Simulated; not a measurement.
# HfH2: how the settings move a single-point run

Question: which choices in the input matter for HfH2?

Program: an electronic-structure code. Level of theory: reference: DFT, PBE, all-electron LAPW, non-relativistic. These are calculated values, not measurements.

1 further run of the same task is left out (it didn't finish).

**1. The structure to begin with**

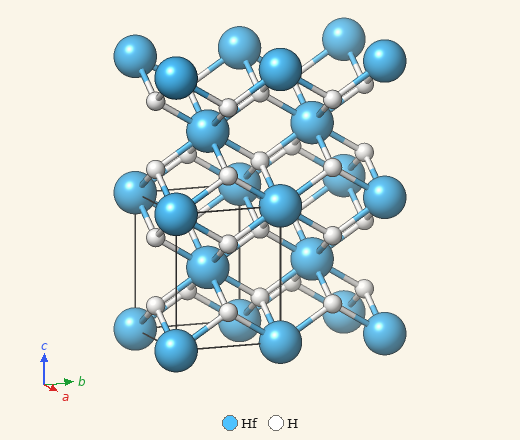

Start, viewed slightly off an axis; hafnium blue, hydrogen white. 1×2×2 cells are drawn. Atoms on the faces are drawn again on the opposite ones. The cell drawn here is the conventional one.

Coordinates:

```
Hf H
1.0
    -1.74116    1.74116    2.16590
     1.74116   -1.74116    2.16590
     1.74116    1.74116   -2.16590
Hf H
1 2
Direct
  0.00000 0.00000 0.00000
  0.75000 0.25000 0.50000
  0.25000 0.75000 0.50000
```

**2. The reference run**

input.yaml reads:

```yaml
crystal:
  lattice:
    - [-1.7411604975, 1.7411604975, 2.1658976075]
    - [1.7411604975, -1.7411604975, 2.1658976075]
    - [1.7411604975, 1.7411604975, -2.1658976075]
  atoms:
    - { symbol: Hf, position: [0.0, 0.0, 0.0] }
    - { symbol: H, position: [0.75, 0.25, 0.5] }
    - { symbol: H, position: [0.25, 0.75, 0.5] }
kpoints:
  mp_grid: { grid: [10, 10, 10] }
  band_path:
    path:
      - [0.0, 0.0, 0.0]
      - [0.0, 0.0, 0.5]
      - [0.25, 0.25, 0.25]
      - [0.0, 0.5, 0.0]
      - [0.0, 0.0, 0.0]
      - [0.5, 0.5, -0.5]
      - [0.4115629508, 0.5884370492, -0.4115629508]
      - [-0.4115629508, 0.4115629508, 0.4115629508]
      - [0.0, 0.0, 0.0]
    npoints: 8
scf:
  occupations: { method: fermi_dirac, width: 0.02 }
hamiltonian:
  xc: pbe
  pseudopotentials:
    kind: all_electron
    lapw: { basis_error: 0.0005 }
    relativity: none
output:
  forces: true
  stress: true
  eigenvalues: true
  populations: true
```

The run is started by

```bash
$ dft run input.yaml --threads 1 --pin off --max-ram 3072MiB --backend cpu --events-out ev --progress --plain --runs-dir out
```

Excerpt of the output:

```text
[...]
Basis set: ecut = 316.07878631217187 eV, 323 PW (Γ), exchange–correlation at level 2
[...]
k-points: 102 of 1000
[...]
SCF iter   1: F=—  HF=-389844.029087 eV  |F-HF|=—  |Δ(HF+E_count)|=         —  Δρ=6.76e-2  dr2=1.10e0  ethr=2.39e-3  ⟨swp⟩=2.0  Hψ=17648  notcnv=0
preconditioner: auto → Kerker (q_TF=auto, 2.995 Å⁻¹)  [metal: Δε(μ)=0.023 eV  Ē_g=21.033 eV  σ=0.020 eV  W_gap=0.27  n_scr=14 (ndim 8)  ℏωp=36.9 eV  f_vac=0.000  D(μ)=0.90/eV (n_scr^D=8)]
SCF iter   2: F=—  HF=-389843.518380 eV  |F-HF|=—  |Δ(HF+E_count)|=   5.11e-1  Δρ=3.79e-2  dr2=3.76e-1  ethr=2.39e-3  ⟨swp⟩=3.0  Hψ=8739  notcnv=0
[...]
SCF iter   8: F=—  HF=-389843.370044 eV  |F-HF|=—  |Δ(HF+E_count)|=   1.07e-7  Δρ=4.36e-5  dr2=6.58e-7  ethr=1.07e-8  ⟨swp⟩=3.0  Hψ=8608  notcnv=0
SCF iter   9: F=-389843.370044 eV  HF=-389843.370044 eV  |F-HF|=6.98e-9  |Δ(HF+E_count)|=   2.76e-8  Δρ=1.08e-5  dr2=3.99e-8  ethr=1.43e-9  ⟨swp⟩=2.0  Hψ=8370  notcnv=0
[...]
SCF converged after 9 iterations
Free energy (F): -389843.370044 eV
[...]
E sigma→0 (E₀):  -389843.369534 eV
[...]
Fermi energy:    18.511951 eV
[...]
  P = ⅓ Tr σ = 9.1007 GPa (91.007 kbar)
[...]
```

It took 33 s on 1 thread of Arm Neoverse V1, shared host; peak memory 0.45 GiB.

**3. Changed: mp_grid.grid [15, 15, 15], occupations.method tetrahedron, width left out**

Edit input.yaml of step 2 so:

```diff
@@ -10,3 +10,3 @@
 kpoints:
-  mp_grid: { grid: [10, 10, 10] }
+  mp_grid: { grid: [15, 15, 15] }
   band_path:
@@ -24,3 +24,3 @@
 scf:
-  occupations: { method: fermi_dirac, width: 0.02 }
+  occupations: { method: tetrahedron }
 hamiltonian:
```

The run is started by

```bash
$ dft run input.yaml --threads 1 --pin off --max-ram 3072MiB --backend cpu --events-out ev --progress --plain --runs-dir out
```

What it wrote:

```text
Warning: output.forces, output.stress, relax.cell or npt_langevin: where a Kohn–Sham band that disperses or a degenerate level is filled in part under the method tetrahedron, the forces or the stress that this run publishes need not agree with its energy (scf.occupations.method in the input reference, under Limitations); prefer a smearing scheme for the forces or the stress
Hf: projections on atomic orbitals take those of the free atom 1s2 2s2 2p6 3s2 3p6 3d10 4s2 4p6 4d10 4f14 5s2 5p6 5d2 6s2, of charge +0.00 (hamiltonian.pseudopotentials.projection_atoms)
H: projections on atomic orbitals take those of the free atom 1s1, of charge +0.00 (hamiltonian.pseudopotentials.projection_atoms)
LAPW: plane waves up to 9.108 Å⁻¹, error target 5.0e-4 eV per atom; H in spheres of 0.672 Å, 1 of its electrons in bands, Dirac shells []; Hf in spheres of 1.379 Å, 44 of its electrons in bands, Dirac shells []
Engine: dft
Pseudopotentials: kind: all_electron
Pseudopotential: Hf, LAPW, valence charge 44, Schrödinger's equation, point nucleus
Pseudopotential: H, LAPW, valence charge 1, Schrödinger's equation, point nucleus
Functional definition: PBE
  parameter kappa = 0.804
  parameter beta = 0.06672455060314922
  exchange = pbe_x(kappa = kappa, mu = beta*pi^2/3)
  correlation = pbe_c(beta = beta)
davidson cushion auto → on  (no smearing: the cushion is to keep the highest requested band from converging to the state above it; pin scf.eigensolver.cushion to override)
Crystal: 3 atoms, lattice volume = 26.265 Å³
Basis set: ecut = 316.07878631217187 eV, 323 PW (Γ), exchange–correlation at level 2
Bands: 28, of which v1, the nominal top of the filled ones, is band 23 counted from 1 (22 counted from 0)
Symmetry: 16 space group operations
Space group: I4/mmm (ITA 139), of the structure as read, at distance tolerance 3.0e-5 Å
k-points: 288 of 3375
Non-local potential: Hf, projectors of the file, none
Non-local potential: H, projectors of the file, none
Initial density: superposition of atomic densities (chi_scale 0.1, normalization cell, long waves kept (reshape's long-wave potential 0.00 eV rms))
Initial wavefunctions: plane waves of lowest kinetic energy (no species holds an atomic orbital)
Functional: x = pbe(κ = 0.804, μ = 0.2195149727645171), c = pbe(β = 0.06672455060314922)
iter 1 solved again at ethr=2.40e-3 eV; its pass at ethr=1.00e-1 eV (dr2=1.10e0 eV) is discarded
SCF iter   1: F=—  HF=-389844.029132 eV  |F-HF|=—  |Δ(HF+E_count)|=         —  Δρ=6.76e-2  dr2=1.10e0  ethr=2.40e-3  ⟨swp⟩=2.0  Hψ=49830  notcnv=0
preconditioner: auto → Kerker (q_TF=auto, 2.995 Å⁻¹)  [metal: no gap  n_scr=14 (ndim 8)  ℏωp=36.9 eV  f_vac=0.000]
SCF iter   2: F=—  HF=-389843.518690 eV  |F-HF|=—  |Δ(HF+E_count)|=   5.10e-1  Δρ=3.79e-2  dr2=3.77e-1  ethr=2.40e-3  ⟨swp⟩=3.0  Hψ=24660  notcnv=0
SCF iter   3: F=—  HF=-389843.419069 eV  |F-HF|=—  |Δ(HF+E_count)|=   9.96e-2  Δρ=1.76e-2  dr2=9.30e-2  ethr=8.20e-4  ⟨swp⟩=3.0  Hψ=25413  notcnv=0
SCF iter   4: F=—  HF=-389843.366164 eV  |F-HF|=—  |Δ(HF+E_count)|=   5.29e-2  Δρ=9.46e-3  dr2=2.84e-2  ethr=2.02e-4  ⟨swp⟩=2.5  Hψ=25228  notcnv=0
iter 5 solved again at ethr=4.58e-6 eV; its pass at ethr=6.18e-5 eV (dr2=2.11e-3 eV) is discarded
SCF iter   5: F=—  HF=-389843.369921 eV  |F-HF|=—  |Δ(HF+E_count)|=         —  Δρ=2.54e-3  dr2=2.11e-3  ethr=4.58e-6  ⟨swp⟩=2.0  Hψ=42412  notcnv=0
the basis was enlarged: its passes take 632.0 KiB over the memory plan, 1 of 1 planned eigensolver slots
SCF iter   6: F=—  HF=-389843.370132 eV  |F-HF|=—  |Δ(HF+E_count)|=   2.10e-4  Δρ=8.60e-4  dr2=1.89e-4  ethr=4.58e-6  ⟨swp⟩=2.5  Hψ=25283  notcnv=0
SCF iter   7: F=—  HF=-389843.370171 eV  |F-HF|=—  |Δ(HF+E_count)|=   3.94e-5  Δρ=1.48e-4  dr2=4.94e-6  ethr=4.12e-7  ⟨swp⟩=3.0  Hψ=25845  notcnv=0
SCF iter   8: F=—  HF=-389843.370171 eV  |F-HF|=—  |Δ(HF+E_count)|=   2.39e-7  Δρ=4.33e-5  dr2=6.46e-7  ethr=1.07e-8  ⟨swp⟩=3.0  Hψ=26255  notcnv=0
SCF iter   9: F=-389843.370171 eV  HF=-389843.370171 eV  |F-HF|=7.92e-9  |Δ(HF+E_count)|=   9.42e-8  Δρ=1.09e-5  dr2=4.15e-8  ethr=1.40e-9  ⟨swp⟩=2.5  Hψ=25224  notcnv=0
SCF 1 converged in 9 iterations: F = -389843.370171 eV  dr2 = 4.15e-8
NSCF: frozen V_eff on 65 k-points
SCF converged after 9 iterations
Stability not checked: this state was not tested for a lower state beside it, because cold or Methfessel-Paxton smearing, or corrected tetrahedra, fill the levels in a way that the test cannot read (fill_not_monotonic; see scf.lower_state_search)
Free energy (F): -389843.370171 eV
Harris-Foulkes:  -389843.370171 eV  (|F-HF|=7.92e-9)
Internal energy: -389843.370174 eV  (E = F + TS)
E sigma→0 (E₀):  -389843.370171 eV
Entropy (-TS):   0.000003 eV (0.001 meV/atom)
Fermi energy:    18.537854 eV
--- Per-component energies (eV) ---
  E_band       = -4667.413674
  E_kinetic    = 389740.257328
  E_xc         = -8004.093646
  E_electrostatic = -771579.533856  (all electrons and nuclei)
  E_smearing   = 0.000003  (= −TS)
  E_closure    = 0.000000  (closes the sum)
  E_atoms      = -389827.324662  (free atoms, spherical and without spin; not in F)
  Σ components = -389843.370171   (vs F -389843.370171, Δ=0.00e0)
  Basis errors (estimates in eV, not in F): energy 2.2e-4 per atom: plane waves 2.0e-4 (1.2e-4 summed), levels above the bands 0.0e0, relativity 0.0e0, radial functions 2.2e-5, core shells 1.7e-12; eigenvalues (radial functions only) 8.3e-6; not estimated: angular momenta, meshes, grids; target (lapw.basis_error) 5.0e-4; muffin-tin radii H 0.672 Å, Hf 1.379 Å
--- Forces (eV/Å), atoms counted from 1 ---
  atom   1  Hf    -0.00000000    -0.00000000     0.00000000
  atom   2  H     -0.00000000     0.00000000     0.00000000
  atom   3  H     -0.00000000    -0.00000000     0.00000000
  max |Σ_I F_I| component: 4.34e-19 eV/Å
--- Stress (GPa, compression-positive) ---
        9.662972       0.000000       0.000000
        0.000000       9.662972       0.000000
        0.000000       0.000000       8.012422
  P = ⅓ Tr σ = 9.1128 GPa (91.128 kbar)
--- Band table (eV; the first three rows and the last of 288) ---
  k-point 0: bands = ["-409.0164", "-329.3217", "-329.3143", "-329.3143", "-184.7579", "-184.7508", "-184.7479", "-184.7479", "-184.7282", "-31.5506", "-9.4298", "-9.4298", "-9.3870", "0.7599", "0.8102", "0.8136", "0.8136", "0.8218", "0.8218", "0.8472", "8.7883", "17.4922", "18.0087", "18.0087", "18.8799", "20.1819", "21.5401", "30.1647"]
  k-point 1: bands = ["-409.0164", "-329.3217", "-329.3143", "-329.3143", "-184.7579", "-184.7508", "-184.7479", "-184.7479", "-184.7282", "-31.5453", "-9.4660", "-9.4356", "-9.3994", "0.7617", "0.8104", "0.8139", "0.8140", "0.8207", "0.8212", "0.8462", "8.9347", "16.3514", "18.1441", "18.9530", "19.3109", "20.0404", "21.4356", "29.2606"]
  k-point 2: bands = ["-409.0164", "-329.3217", "-329.3143", "-329.3143", "-184.7579", "-184.7508", "-184.7479", "-184.7479", "-184.7282", "-31.5304", "-9.5667", "-9.4520", "-9.4343", "0.7669", "0.8111", "0.8147", "0.8149", "0.8179", "0.8201", "0.8434", "9.3600", "15.1624", "18.5457", "19.1744", "19.4729", "20.9766", "21.3890", "28.7503"]
  k-point 287: bands = ["-409.0164", "-329.3217", "-329.3143", "-329.3143", "-184.7579", "-184.7508", "-184.7479", "-184.7479", "-184.7282", "-31.3891", "-10.1015", "-9.7922", "-9.7777", "0.8026", "0.8032", "0.8053", "0.8096", "0.8110", "0.8336", "0.8340", "11.0116", "14.9558", "15.0590", "22.4729", "22.8557", "23.0924", "24.7603", "25.4706"]
--- Löwdin populations: 3 sites ---
  site symbol       q [e]
     0     Hf     71.6568
     1      H      1.1471
     2      H      1.1471
  spilling = 0.000663 (of n_electrons = 74.000000)
```

Wall time 77 s (1 thread of Arm Neoverse V1, shared host); peak memory 0.89 GiB.

Changing the k-point mesh and smearing leaves the energy as it was (-0.2 meV/atom). Cost: 77 s against 33 s.

**4. Side by side**

```csv
run,ending,energy change,pressure (GPa),gap (eV),force (eV/Å),cycles,time
reference,converged,0,9.1,0.00,0.00,9,33 s
"1: mp_grid.grid [15, 15, 15], occupations.method tetrahedron, width left out",converged,-0.2 meV/atom (σ→0),9.1,0.00,0.00,9,77 s
```

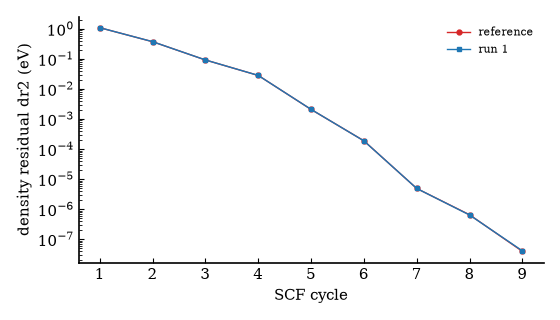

Residual by cycle in the longest SCF loop of each run; runs are numbered as in the table.

Changing the k-point mesh and smearing leaves the energy as it was (-0.2 meV/atom). Cost: 77 s against 33 s.
